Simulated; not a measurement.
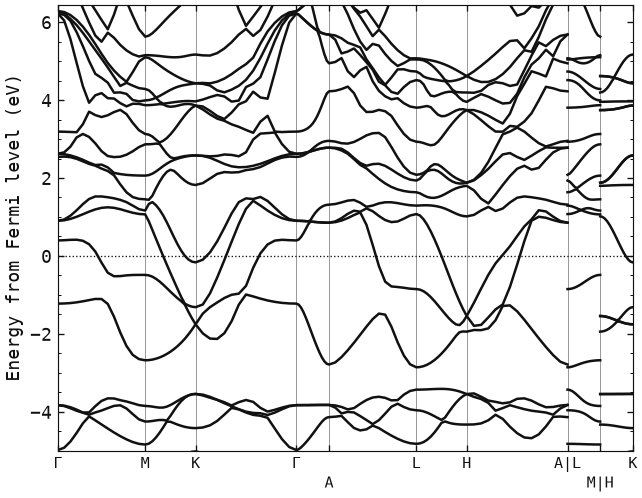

Band structure of Hf₂PbO₃, space group P-3m1, 6 atoms in the cell. Level of theory: DFT PBE, scalar-relativistic, plane waves, PAW, no spin polarisation, 12×12×6 k mesh, 420 eV cutoff, Gaussian smearing of 0.1 eV. Energies are counted from the Fermi level.

A metal: 3 bands cross the Fermi level along this path. Bands cross the Fermi level on Γ–M, M–K, K–Γ, A–L, L–H, H–A and H–K, and not on Γ–A and L–M. At M the nearest levels lie 0.49 eV below and 1.07 eV above the Fermi level.

The structure is an invented one, so it need not be a known or stable phase. Spin-orbit coupling is left out, which matters for Pb and Hf.

Time and hardware: the PBE single point behind this took 1.9 min of wall time on one thread of Arm Neoverse V2. Shared host; development build.
